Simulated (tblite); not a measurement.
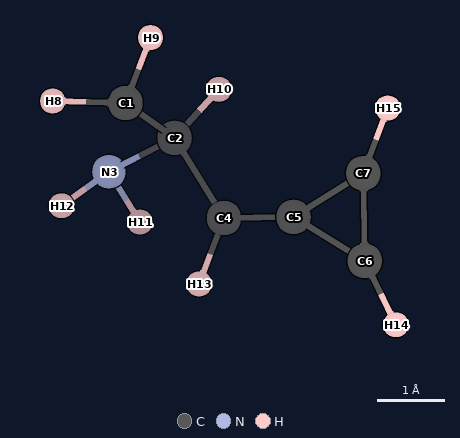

C6H8N (multiplicity 2), before the relaxation. Style: ball-and-stick. Shown at a tilt.

Level of theory: GFN2-xTB geometry optimisation, gas phase in tblite.

```xyz
15

C    -1.3831    0.9251    0.5437
C    -1.0455    0.1049   -0.6683
N    -2.0725   -0.9256   -0.8132
C     0.2035   -0.6393   -0.3312
C     1.3882   -0.1100   -0.2295
C     2.8178   -0.2027    0.0038
C     2.3453    0.9936   -0.2959
H    -2.3818    0.6820    0.9616
H    -1.2903    2.0114    0.3605
H    -0.9289    0.6963   -1.5766
H    -1.6280   -1.7446   -1.3052
H    -2.2578   -1.2787    0.1636
H     0.1259   -1.7203   -0.1229
H     3.6715   -0.8579    0.2593
H     2.4313    2.0740   -0.4772
```

**Predict the outcome.**

The energy falls by 0.682 eV in 101 geometry steps. The largest move after the best rigid fit is that of H15, 1.05 Å. Largest moves by element: H 1.05 Å, C 0.51 Å, N 0.39 Å. Near-neighbour distances that change, for instance: C6–H14 1.106 → 1.063 Å, C2–C4 1.492 → 1.533 Å, N3–H12 1.055 → 1.015 Å, N3–H11 1.054 → 1.015 Å. Bond angles that change, for instance: N3–C2–C4 105.0° → 113.0°, H8–C1–H9 110.7° → 118.3°, C2–C1–H8 112.7° → 119.8°. Among other motions, torsion angles change about C2–C4 by about 40°. The run took 0.53 s on 1 thread of Arm Neoverse V1 (shared host).

Final geometry:

```xyz
15

C    -1.6946    0.8591    0.5732
C    -1.0653    0.1365   -0.5433
N    -1.9623   -0.8187   -1.1717
C     0.1680   -0.5229    0.0847
C     1.3930   -0.1016   -0.1258
C     2.8357   -0.1480    0.0443
C     2.3517    0.7831   -0.7614
H    -2.3183    0.3290    1.2679
H    -1.3291    1.8268    0.8532
H    -0.7258    0.8328   -1.3185
H    -1.4481   -1.4071   -1.8194
H    -2.3827   -1.4175   -0.4684
H    -0.0322   -1.3359    0.7683
H     3.6761   -0.6131    0.5002
H     2.5295    1.6057   -1.4107
```

The end point in the same view:

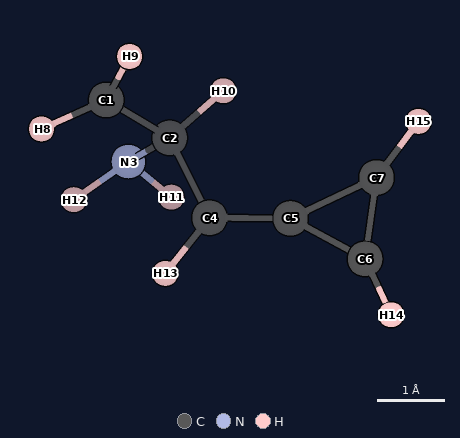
